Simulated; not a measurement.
# An F vacancy in rocksalt LiF, 63 atoms, charge 0

How high is the barrier for this jump? The start is relaxed, a band joins it to the far end, and PBEsol and HSE06 are the levels used.

All numbers are computed with an electronic-structure code (PAW, plane waves).

### 1 The starting cell

63 atoms (31 F, 32 Li); a = 8.015 Å, b = 8.015 Å, c = 8.015 Å, α = 90.00°, β = 90.00°, γ = 90.00°. All atoms were shaken off their sites by about 0.02 Å along each axis. Defect site 1: (0.250, 0.500, 0.500). Starting moments add up to 1 μB.

Plan of the steps: (2) PBEsol relaxation at the single k point (¼, ¼, ¼), on 1 × NVIDIA GB200 with 8 threads of Arm Neoverse-V2; (3) HSE06 single point at the single k point (¼, ¼, ¼), on 1 × NVIDIA GB200 with 8 threads of Arm Neoverse-V2; (4) PBEsol band at the single k point (¼, ¼, ¼), on 1 × NVIDIA GB200 with 8 threads of Arm Neoverse-V2; (5) HSE06 single point at the single k point (¼, ¼, ¼), on 1 × NVIDIA GB200 with 8 threads of Arm Neoverse-V2.

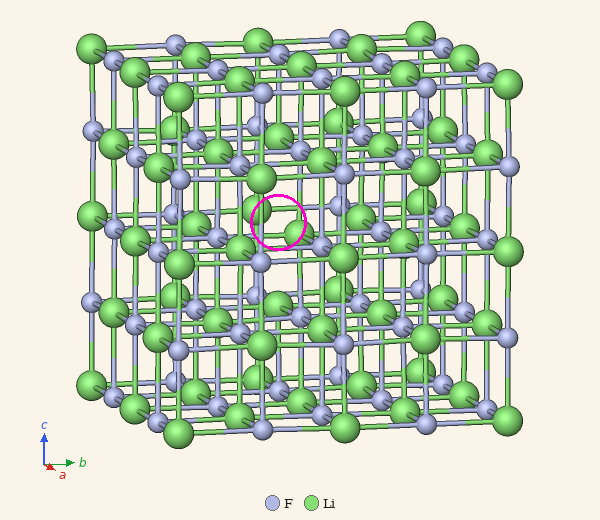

The starting cell, seen slightly off an axis (fluorine light blue, lithium green). Rings mark the defect. Atoms on faces are repeated.

### 2 PBEsol relaxation in the fixed cell

The input, in.yaml:

```yaml
crystal:
  lattice:
    - [8.015185, 0.000000, 0.000000]
    - [0.000000, 8.015185, 0.000000]
    - [0.000000, 0.000000, 8.015185]
  atoms:
    - { symbol: F, position: [0.250728, 0.999179, 0.999558] }
    - { symbol: F, position: [0.248929, 0.001640, 0.500072] }
    - { symbol: F, position: [0.245806, 0.502308, 0.999003] }
    - { symbol: F, position: [0.750478, 0.000809, 0.996716] }
    - { symbol: F, position: [0.752116, 0.001719, 0.502354] }
    - { symbol: F, position: [0.750258, 0.499471, 0.999500] }
    - { symbol: F, position: [0.746082, 0.500812, 0.499492] }
    - { symbol: F, position: [0.999717, 0.253172, 0.001022] }
    - { symbol: F, position: [0.002611, 0.246665, 0.499198] }
    - { symbol: F, position: [0.999121, 0.751206, 0.998361] }
    - { symbol: F, position: [0.996191, 0.752809, 0.503799] }
    - { symbol: F, position: [0.499735, 0.248955, 0.998172] }
    - { symbol: F, position: [0.497339, 0.248078, 0.500589] }
    - { symbol: F, position: [0.496112, 0.748753, 0.997652] }
    - { symbol: F, position: [0.497687, 0.745032, 0.499343] }
    - { symbol: F, position: [0.002384, 0.997201, 0.246406] }
    - { symbol: F, position: [0.999734, 0.002651, 0.754761] }
    - { symbol: F, position: [0.003787, 0.497924, 0.245839] }
    - { symbol: F, position: [0.003666, 0.500094, 0.751975] }
    - { symbol: F, position: [0.502159, 0.997878, 0.250840] }
    - { symbol: F, position: [0.501169, 0.001470, 0.748700] }
    - { symbol: F, position: [0.496821, 0.502490, 0.254713] }
    - { symbol: F, position: [0.501589, 0.499896, 0.748671] }
    - { symbol: F, position: [0.250796, 0.248301, 0.252177] }
    - { symbol: F, position: [0.248641, 0.250357, 0.755465] }
    - { symbol: F, position: [0.252911, 0.746789, 0.248397] }
    - { symbol: F, position: [0.255598, 0.753225, 0.750332] }
    - { symbol: F, position: [0.748563, 0.250894, 0.250919] }
    - { symbol: F, position: [0.749701, 0.249215, 0.750060] }
    - { symbol: F, position: [0.748584, 0.745797, 0.252084] }
    - { symbol: F, position: [0.751176, 0.749790, 0.752417] }
    - { symbol: Li, position: [0.999168, 0.997932, 0.998975] }
    - { symbol: Li, position: [0.999517, 0.000114, 0.502069] }
    - { symbol: Li, position: [0.003408, 0.502451, 0.997770] }
    - { symbol: Li, position: [0.997846, 0.499050, 0.501632], spin: 0.167 }
    - { symbol: Li, position: [0.500332, 0.996985, 0.001016] }
    - { symbol: Li, position: [0.499810, 0.998899, 0.499721] }
    - { symbol: Li, position: [0.500242, 0.503140, 0.999685] }
    - { symbol: Li, position: [0.497441, 0.496988, 0.499257], spin: 0.167 }
    - { symbol: Li, position: [0.246341, 0.248440, 0.999559] }
    - { symbol: Li, position: [0.252093, 0.248658, 0.498292], spin: 0.167 }
    - { symbol: Li, position: [0.247852, 0.752713, 0.004852] }
    - { symbol: Li, position: [0.250856, 0.749574, 0.500411], spin: 0.167 }
    - { symbol: Li, position: [0.749026, 0.248597, 0.000333] }
    - { symbol: Li, position: [0.751725, 0.251800, 0.499775] }
    - { symbol: Li, position: [0.749949, 0.751617, 0.997661] }
    - { symbol: Li, position: [0.747276, 0.748643, 0.499160] }
    - { symbol: Li, position: [0.254053, 0.998319, 0.252231] }
    - { symbol: Li, position: [0.248156, 0.999269, 0.751321] }
    - { symbol: Li, position: [0.248852, 0.497828, 0.251702], spin: 0.167 }
    - { symbol: Li, position: [0.250777, 0.500393, 0.751958], spin: 0.167 }
    - { symbol: Li, position: [0.751345, 0.000619, 0.249017] }
    - { symbol: Li, position: [0.750979, 0.003204, 0.754121] }
    - { symbol: Li, position: [0.751253, 0.500517, 0.252058] }
    - { symbol: Li, position: [0.749273, 0.498730, 0.750987] }
    - { symbol: Li, position: [0.000517, 0.250848, 0.251840] }
    - { symbol: Li, position: [0.002850, 0.248768, 0.747495] }
    - { symbol: Li, position: [0.998430, 0.748008, 0.251635] }
    - { symbol: Li, position: [0.001659, 0.747267, 0.751068] }
    - { symbol: Li, position: [0.504123, 0.246868, 0.248052] }
    - { symbol: Li, position: [0.501707, 0.249509, 0.751054] }
    - { symbol: Li, position: [0.502690, 0.745971, 0.253670] }
    - { symbol: Li, position: [0.496935, 0.751376, 0.747815] }
  symmetry: { detect: false }
kpoints:
  mp_grid: { grid: [1, 1, 1], shift: [0.25, 0.25, 0.25] }
hamiltonian:
  xc: pbesol
magnetization:
  spin_polarized: true
scf:
  occupations: { method: fermi_dirac, width: 0.01 }
relax:
  f_tol: 0.03
  max_steps: 80
  escape_saddle: false
  adjacent_minimum: "off"
output:
  forces: true
  eigenvalues: true
  populations: true
```

Launch:

```sh
> dft run in.yaml --threads 8 --pin off --max-ram 118750MiB --runs-dir r --events-out ev --progress --plain --backend cuda --devices 0, --max-vram 170GiB
```

The log of this run was not kept. Its report gave:

```
                           item             value
                    plane waves             10059
                       k points                 1
                          bands               221
                      electrons               313
SCF iterations of the last step                 2
               free energy (eV)       -31405.1694
        E at zero smearing (eV)       -31405.1694
              Fermi energy (eV)             7.701
             magnetisation (μB)             1.000
           largest force (eV/Å)  0.024 on atom 27
```

Wall time 2.5 s (1 × NVIDIA GB200 with 8 threads of Arm Neoverse-V2, shared host); peak host memory 1.6 GiB.

The walk:

```
accepted step  energy change (eV)  largest force component (eV/Å)  SCF cycles
            1               0.000                           0.272          11
            2              -0.089                           0.158           6
            3              -0.159                           0.019           8
            4              -0.159                           0.019           2
```

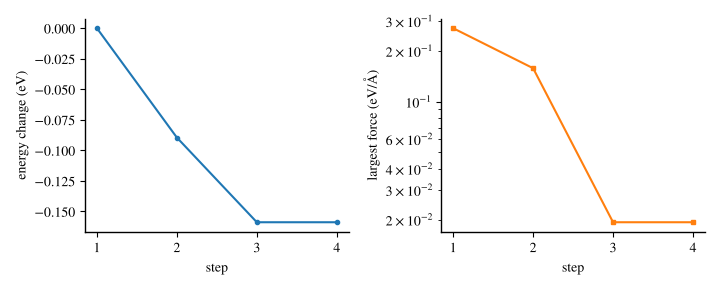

Energy and largest force component along the relaxation.

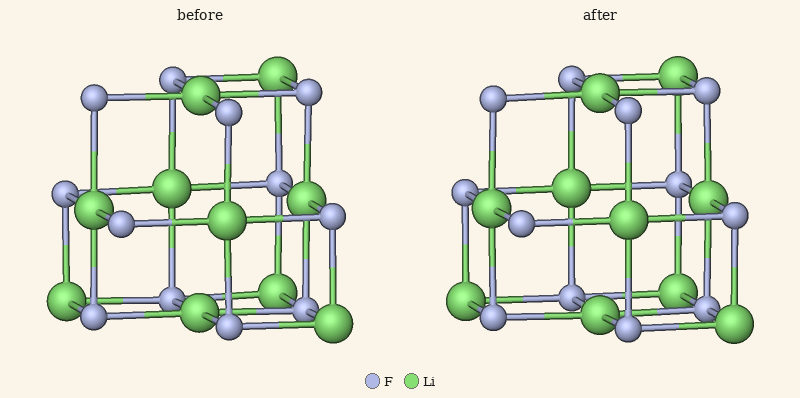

The atoms within about 4 Å of the defect, before and after.

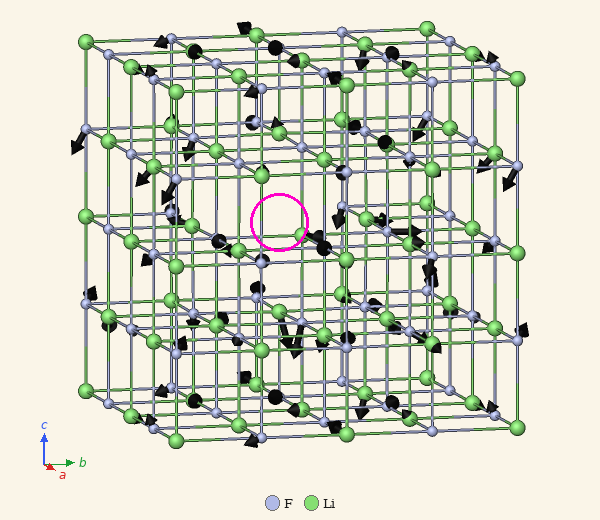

The relaxed cell; black arrows show the larger shifts of the atoms, drawn 15 times longer.

Distances from the vacant site:

```
atom  before (Å)  after (Å)  own shift (Å)
Li50       1.990      2.045          0.057
Li43       2.000      2.045          0.045
Li35       2.021      2.046          0.027
Li39       1.983      2.048          0.069
Li51       2.020      2.051          0.033
Li41       2.015      2.051          0.043
 F26       2.825      2.845          0.041
 F18       2.836      2.846          0.049
```

Top filled level 6.805 eV, lowest empty level 8.597 eV: 1.79 eV apart at the single k point (¼, ¼, ¼).

Largest Löwdin moments: Li41 +0.10, Li43 +0.10, Li50 +0.10, Li51 +0.10, Li39 +0.10, Li35 +0.10.

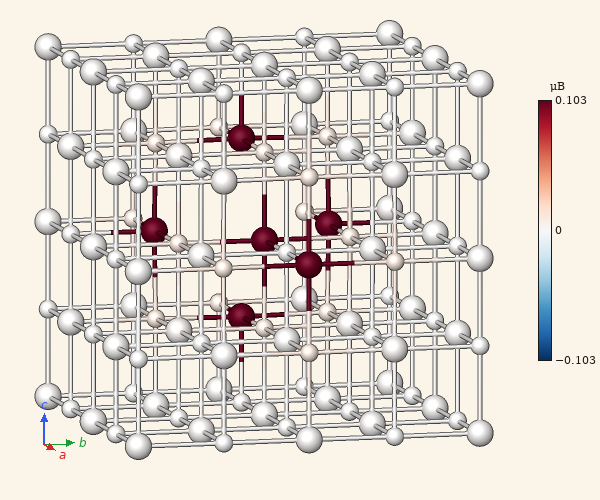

The cell with each atom coloured by its Löwdin moment.

### 3 HSE06 on the final geometry

The input, in.yaml:

```yaml
crystal:
  lattice:
    - [8.015185, 0.000000, 0.000000]
    - [0.000000, 8.015185, 0.000000]
    - [0.000000, 0.000000, 8.015185]
  atoms:
    - { symbol: F, position: [0.250098, 0.999675, 0.000385] }
    - { symbol: F, position: [0.250050, 0.999657, 0.500384] }
    - { symbol: F, position: [0.250015, 0.499667, 0.000364] }
    - { symbol: F, position: [0.750095, 0.999665, 0.000347] }
    - { symbol: F, position: [0.750120, 0.999668, 0.500426] }
    - { symbol: F, position: [0.750090, 0.499705, 0.000343] }
    - { symbol: F, position: [0.750093, 0.499651, 0.500400] }
    - { symbol: F, position: [0.999926, 0.249540, 0.000407] }
    - { symbol: F, position: [0.998814, 0.248290, 0.500395] }
    - { symbol: F, position: [0.999978, 0.749819, 0.000318] }
    - { symbol: F, position: [0.998767, 0.750973, 0.500426] }
    - { symbol: F, position: [0.500226, 0.249507, 0.000398] }
    - { symbol: F, position: [0.501319, 0.248339, 0.500410] }
    - { symbol: F, position: [0.500170, 0.749798, 0.000364] }
    - { symbol: F, position: [0.501371, 0.750955, 0.500372] }
    - { symbol: F, position: [0.999960, 0.999626, 0.250201] }
    - { symbol: F, position: [0.000001, 0.999706, 0.750565] }
    - { symbol: F, position: [0.998828, 0.499619, 0.248996] }
    - { symbol: F, position: [0.998804, 0.499659, 0.751724] }
    - { symbol: F, position: [0.500268, 0.999602, 0.250291] }
    - { symbol: F, position: [0.500262, 0.999685, 0.750494] }
    - { symbol: F, position: [0.501366, 0.499672, 0.249117] }
    - { symbol: F, position: [0.501373, 0.499658, 0.751649] }
    - { symbol: F, position: [0.250122, 0.248307, 0.249095] }
    - { symbol: F, position: [0.250098, 0.248313, 0.751776] }
    - { symbol: F, position: [0.250131, 0.750964, 0.249030] }
    - { symbol: F, position: [0.250179, 0.751049, 0.751711] }
    - { symbol: F, position: [0.750073, 0.249563, 0.250306] }
    - { symbol: F, position: [0.750097, 0.249536, 0.750513] }
    - { symbol: F, position: [0.750070, 0.749709, 0.250280] }
    - { symbol: F, position: [0.750076, 0.749823, 0.750502] }
    - { symbol: Li, position: [0.999676, 0.999587, 0.000404] }
    - { symbol: Li, position: [0.998769, 0.999652, 0.500438] }
    - { symbol: Li, position: [0.998916, 0.499696, 0.000291] }
    - { symbol: Li, position: [0.994688, 0.499614, 0.500506], spin: 0.167 }
    - { symbol: Li, position: [0.500507, 0.999529, 0.000446] }
    - { symbol: Li, position: [0.501417, 0.999689, 0.500410] }
    - { symbol: Li, position: [0.501331, 0.499763, 0.000383] }
    - { symbol: Li, position: [0.505569, 0.499547, 0.500354], spin: 0.167 }
    - { symbol: Li, position: [0.250033, 0.248264, 0.000383] }
    - { symbol: Li, position: [0.250202, 0.244104, 0.500258], spin: 0.167 }
    - { symbol: Li, position: [0.250068, 0.750992, 0.000548] }
    - { symbol: Li, position: [0.250105, 0.755114, 0.500355], spin: 0.167 }
    - { symbol: Li, position: [0.750168, 0.249328, 0.000351] }
    - { symbol: Li, position: [0.750143, 0.248435, 0.500416] }
    - { symbol: Li, position: [0.750118, 0.750065, 0.000246] }
    - { symbol: Li, position: [0.750034, 0.750917, 0.500502] }
    - { symbol: Li, position: [0.250195, 0.999609, 0.249169] }
    - { symbol: Li, position: [0.250028, 0.999612, 0.751705] }
    - { symbol: Li, position: [0.250060, 0.499576, 0.244917], spin: 0.167 }
    - { symbol: Li, position: [0.250159, 0.499626, 0.755893], spin: 0.167 }
    - { symbol: Li, position: [0.750127, 0.999637, 0.249976] }
    - { symbol: Li, position: [0.750151, 0.999757, 0.750878] }
    - { symbol: Li, position: [0.750234, 0.499709, 0.249146] }
    - { symbol: Li, position: [0.750043, 0.499621, 0.751688] }
    - { symbol: Li, position: [0.000331, 0.249876, 0.250617] }
    - { symbol: Li, position: [0.000472, 0.249800, 0.750109] }
    - { symbol: Li, position: [0.000279, 0.749379, 0.250693] }
    - { symbol: Li, position: [0.000399, 0.749348, 0.750170] }
    - { symbol: Li, position: [0.500041, 0.249836, 0.250469] }
    - { symbol: Li, position: [0.499837, 0.249756, 0.750256] }
    - { symbol: Li, position: [0.499999, 0.749344, 0.250723] }
    - { symbol: Li, position: [0.499732, 0.749495, 0.750087] }
  symmetry: { detect: false }
kpoints:
  mp_grid: { grid: [1, 1, 1], shift: [0.25, 0.25, 0.25] }
hamiltonian:
  xc: hse06
magnetization:
  spin_polarized: true
scf:
  occupations: { method: fermi_dirac, width: 0.01 }
output:
  forces: true
  eigenvalues: true
  populations: true
  eigenstates: { kpoints: [[0.25, 0.25, 0.25]], e_range: [-6.0, 6.0], localisation: true }
```

Launch:

```sh
> dft run in.yaml --threads 8 --pin off --max-ram 118750MiB --runs-dir r --events-out ev --progress --plain --backend cuda --devices 0, --max-vram 170GiB
```

The log of this run was not kept. Its report gave:

```
                   item             value
            plane waves             10059
               k points                 1
                  bands               221
              electrons               313
         SCF iterations                22
   outer exchange loops                 2
       free energy (eV)       -31703.3111
E at zero smearing (eV)       -31703.3111
      Fermi energy (eV)             7.555
     magnetisation (μB)             1.000
   largest force (eV/Å)  0.029 on atom 27
```

Wall time 11 s (1 × NVIDIA GB200 with 8 threads of Arm Neoverse-V2, shared host); peak host memory 2.4 GiB.

At the single k point (¼, ¼, ¼) the filled levels end at 6.250 eV and the empty ones begin at 8.859 eV, a spacing of 2.61 eV.

Frontier states and how far they spread:

```
level (eV)  spin  filling  atoms sharing it  main element  its share  largest atom
      0.00    up     1.00               9.1            Li       0.82   Li35 (0.13)
      2.61  down     0.00              10.2            Li       0.79   Li35 (0.13)
```

Forces by HSE06 reach 0.03 eV/Å at most on these atoms (on F27).

Largest Löwdin moments: Li35 +0.10, Li41 +0.10, Li50 +0.10, Li43 +0.10, Li39 +0.10, Li51 +0.10.

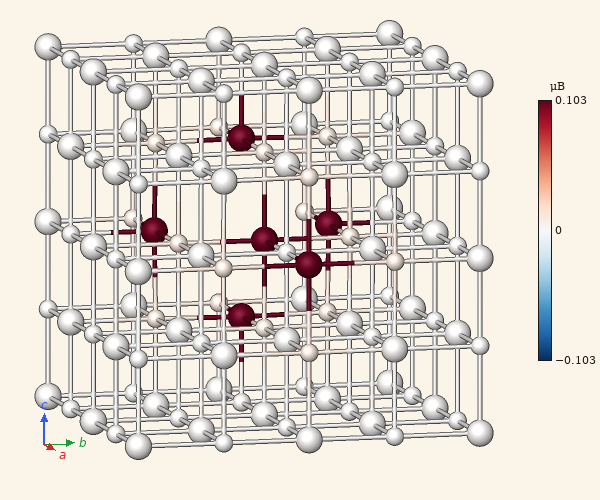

The cell with each atom coloured by its Löwdin moment.

[end of part 1 of 3]
